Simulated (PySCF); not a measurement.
**MP2/ANO-RCC-MB (sfX2C) run of C3H4BrF (SMILES F[C@@H]1C[C@@H]1Br)**

What is the vertical ionisation energy of C3H4BrF at MP2/ANO-RCC-MB (sfX2C)? The job is set up through a Python script.

Program for the calculation: PySCF 2.14.0.

## 1. Starting point

C3H4BrF: 9 atoms, total charge 0, spin state singlet. As SMILES, `F[C@@H]1C[C@@H]1Br`. The coordinates come from a GFN2-xTB relaxation.

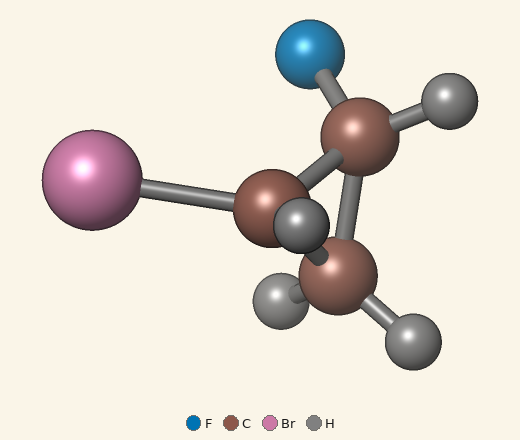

Viewed from a chosen angle; fluorine blue, carbon brown, bromine pink, hydrogen grey.

## 2. The energy at MP2/ANO-RCC-MB (sfX2C)

The input, job.py:

```python
# F[C@@H]1C[C@@H]1Br
from pyscf import gto, mp

mol = gto.Mole()
mol.atom = '''
F      1.688546     1.146913    -2.979739
C      1.370675     0.800053    -0.462567
C      0.280284    -1.655740     0.411507
C     -1.253418     0.723085     0.589821
Br    -4.097418     1.160235    -1.626752
H      2.863351     1.743820     0.576215
H     -0.233684    -2.992060    -1.043204
H      0.990481    -2.503944     2.124468
H     -1.608799     1.577600     2.410251
'''
mol.unit = 'bohr'
mol.verbose = 4
mol.spin = 0
mol.basis = 'ano-rcc-mb'
mol.max_memory = 1860
mol.charge = 0
mol.build()

mf = mol.RHF()
mf = mf.sfx2c1e()
mf.conv_tol = 1e-10
mf.kernel()
if not mf.converged:
    mf = mf.newton().run(mf.mo_coeff, mf.mo_occ)

pt = mp.MP2(mf, frozen=13).run()
e_final = pt.e_tot
print('Final energy', e_final)
```

On the command line:

```console
$ OMP_NUM_THREADS=1 python job.py
```

The log of the run:

```text
PySCF version 2.14.0

[... 67 lines left out ...]
converged SCF energy = -2819.69124995073
[... 1 line left out ...]
******** <class 'pyscf.mp.mp2.RMP2'> ********
nocc = 20, nmo = 29
frozen orbitals 13
E(RMP2) = -2819.86528877025  E_corr = -0.174038819520792
E(SCS-RMP2) = -2819.87750137382  E_corr = -0.186251423095238
E_corr(same-spin) = -0.0260713388419751
E_corr(oppo-spin) = -0.147967480678817
Final energy -2819.8652887702465
```

It took 11 s on 1 thread of Arm Neoverse V1, shared host; peak memory 0.17 GiB.

## 3. The doublet cation, same level

The input, calc.py:

```python
from pyscf import gto, mp

molecule = gto.M(
    atom=[
    ('F', (0.893540, 0.606920, -1.576810)),
    ('C', (0.725330, 0.423370, -0.244780)),
    ('C', (0.148320, -0.876180, 0.217760)),
    ('C', (-0.663280, 0.382640, 0.312120)),
    ('Br', (-2.168260, 0.613970, -0.860840)),
    ('H', (1.515220, 0.922790, 0.304920)),
    ('H', (-0.123660, -1.583330, -0.552040)),
    ('H', (0.524140, -1.325030, 1.124220)),
    ('H', (-0.851340, 0.834830, 1.275450)),
],
    charge=1,
    basis='ano-rcc-mb',
    max_memory=1860,
    spin=1,
    verbose=3,
)

mf = molecule.UHF()
mf = mf.x2c()
mf.conv_tol = 1e-10
mf.kernel()
if not mf.converged:
    mf = mf.newton().run(mf.mo_coeff, mf.mo_occ)

pt = mp.MP2(mf, frozen=13).run()
etot = pt.e_tot
print('E = %.10f Eh' % etot)
```

On the command line:

```console
$ OMP_NUM_THREADS=1 python calc.py
```

The log of the run:

```text
converged SCF energy = -2819.2929520165  <S^2> = 0.75406326  2S+1 = 2.0040591
E(UMP2) = -2819.4681920112  E_corr = -0.17523999470502
E(SCS-UMP2) = -2819.4786288621  E_corr = -0.185676845607417
E = -2819.4681920112 Eh
```

It took 11 s on 1 thread of Arm Neoverse V1, shared host; peak memory 0.17 GiB.

## 4. Outcome

Level: MP2/ANO-RCC-MB (sfX2C), 13 core orbitals frozen.

```
                                                                  quantity           value
                                             singlet C3H4BrF: total energy  -2819.86529 Eh
                     singlet C3H4BrF: dipole moment (Hartree–Fock density)          2.87 D
                      singlet C3H4BrF: HOMO energy (Hartree–Fock orbitals)       -11.50 eV
                      singlet C3H4BrF: LUMO energy (Hartree–Fock orbitals)         4.27 eV
                    singlet C3H4BrF: HOMO–LUMO gap (Hartree–Fock orbitals)        15.77 eV
             singlet C3H4BrF: correlation energy (13 core orbitals frozen)      -174.0 mEh
                                              doublet cation: total energy  -2819.46819 Eh
doublet cation: HOMO energy (Hartree–Fock orbitals) (highest over α and β)       -19.24 eV
 doublet cation: LUMO energy (Hartree–Fock orbitals) (lowest over α and β)       -10.13 eV
              doublet cation: correlation energy (13 core orbitals frozen)      -175.2 mEh
                         doublet cation: ⟨S²⟩ of the reference determinant           0.754
                        vertical ionisation energy (to the doublet cation)       10.806 eV
```

The vertical ionisation energy comes to 10.81 eV (249 kcal/mol). In a minimal basis such a difference can be off by several eV, whatever the method. Mulliken charges (doublet cation) of the mean-field density run from -0.32 on C3 to +0.68 on Br5; they depend strongly on the basis.
